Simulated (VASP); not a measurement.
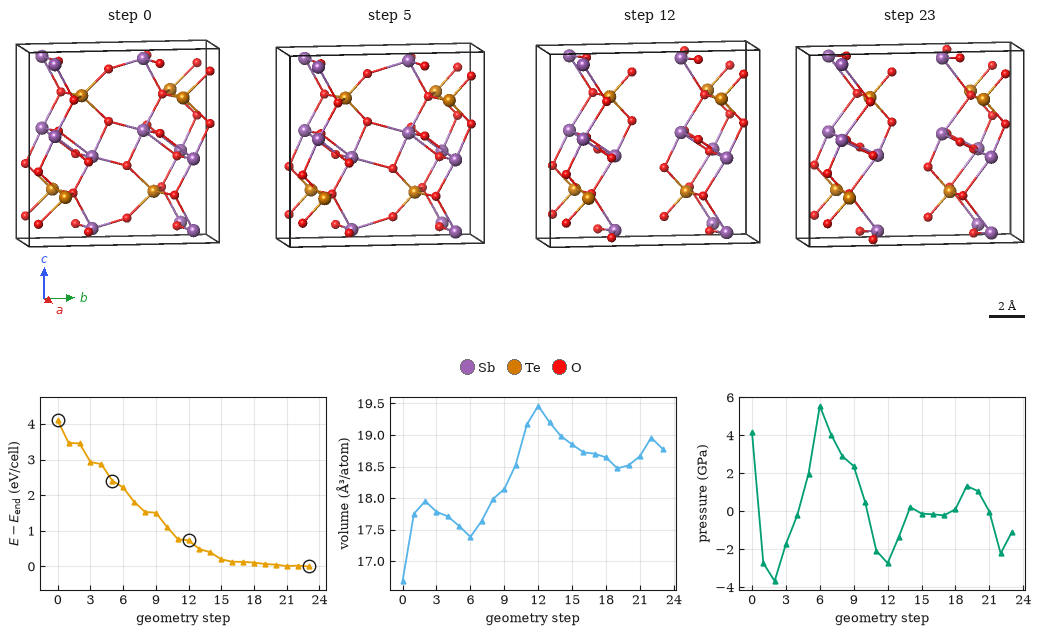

Frames of a relaxation of solid Sb2TeO5 (a generated structure, set up in Cmcm), marked on the history of the run. Style: ball-and-stick. Shown: the conventional cell (2 times the calculation's cell), slightly off an axis. Lengths and directions refer to the drawn axes.

The run lets cell and atoms move.

The calculation used Kohn-Sham DFT of a periodic cell, PBE, VASP PAW PBE potentials, recommended in VASP 6.6.1.

Input
```
SYSTEM = Sb2TeO5
PREC = Normal ; ENCUT = 520
EDIFF = 1E-4 ; ISMEAR = 0
SIGMA = 0.15 ; LREAL = Auto
LASPH = .True. ; NELM = 60
ALGO = Fast ; ISIF = 3
LWAVE = .False. ; LCHARG = .False.
GGA = PE ; IBRION = 2
NSW = 24 ; EDIFFG = -0.08
KPAR = 2
```

Launched with:
```bash
cat potpaw_PBE.64/Sb/POTCAR potpaw_PBE.64/Te/POTCAR potpaw_PBE.64/O/POTCAR > POTCAR
mpirun -np 2 vasp_std > vasp.out
```

### Describe the path.

The relaxation stopped without meeting its thresholds, so the last structure isn't shown to be converged. The largest moves relative to the cell, 0.62 Å, are those of O atoms. Largest moves by element: O 0.62 Å, Sb 0.25 Å, Te 0.04 Å. The volume changes by +12.6 %, with a 4.200 → 4.246 Å (+1.1 %), b 11.200 → 12.634 Å (+12.8 %), c 11.350 → 11.204 Å (−1.3 %). Among the contacts that change: O–Sb 2.127 → 3.068 Å, O–Sb 2.506 → 2.066 Å, O–Sb 2.380 → 2.780 Å, O–Te 2.458 → 2.825 Å. Bonds break, among them: O–Sb (2.13 → 3.07 Å). Among the angles between lasting bonds that change: O–Te–O 136.4° → 160.5°, Te–O–Te 136.4° → 160.5°, O–Te–O 87.9° → 97.3°. The space group stays Cmcm (No. 63). Over 23 geometry steps the energy falls by 4.098 eV per cell of the calculation. The largest force component goes from 1.2 to 0.43 eV/Å. The pressure goes from 4.16 to −1.08 GPa. The volume changes by over a tenth within one run on a fixed set of plane waves, so the end point should be relaxed again from the new cell. From step 0 to 5: O atoms move most (0.23 Å), volume +5.2 %, energy −1.688 eV per cell of the calculation. From step 5 to 12: O atoms move most (0.31 Å), volume +10.8 %, energy −1.679 eV per cell of the calculation. From step 12 to 23: O atoms move most (0.19 Å), volume −3.5 %, energy −0.730 eV per cell of the calculation.

```csv
step,"E − E(0), meV/atom","largest force component, eV/Å","pressure, GPa","volume, Å³/atom"
0,0.00,1.1997,4.16,16.684
1,-39.43,0.9277,-2.72,17.750
2,-40.26,0.8690,-3.67,17.953
3,-72.77,1.0647,-1.72,17.783
4,-76.78,1.4385,-0.21,17.709
5,-105.52,1.3543,1.99,17.559
6,-117.61,1.6042,5.56,17.385
7,-142.58,1.4623,4.04,17.638
8,-160.38,1.4517,2.91,17.985
9,-161.96,1.7804,2.38,18.142
10,-186.16,1.3961,0.51,18.524
11,-208.06,0.8514,-2.08,19.168
12,-210.49,0.6383,-2.72,19.461
13,-225.57,0.4989,-1.33,19.202
14,-231.36,1.2932,0.23,18.984
15,-243.54,0.6926,-0.11,18.850
16,-247.89,0.3760,-0.15,18.725
17,-248.00,0.3817,-0.21,18.703
18,-249.41,0.3771,0.11,18.645
19,-251.71,0.3756,1.34,18.471
20,-252.99,0.3588,1.07,18.519
21,-255.51,0.2840,-0.01,18.665
22,-254.67,0.6926,-2.21,18.958
23,-256.14,0.4343,-1.08,18.781
```

The PBE cell relaxation behind this (16 atoms in its input) lasted 37 min of wall time on 2 MPI ranks of Intel Xeon Platinum 8375C (Ice Lake). The host was shared, so the time is rough.
